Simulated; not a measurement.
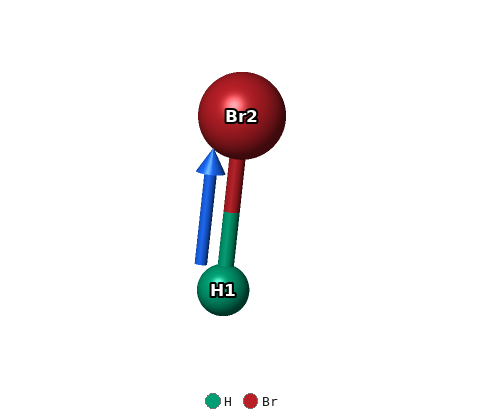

The arrows show one normal mode. Harmonic vibrations computed with RKS PBE0-D4/def2-TZVP at a stationary point of the same level.

**What kind of motion is it?**

Mostly Br–H stretching.

**At what wavenumber does it lie?**

2667 cm⁻¹; it is mode 1 of 1 counted from the lowest.

Run time: the PBE0-D4/def2-TZVP vibrational analysis behind this (2 atoms in its input) took 1.5 s of wall time on 8 threads of Arm Neoverse V1. The host was shared, so the time is rough. The program was a development build.
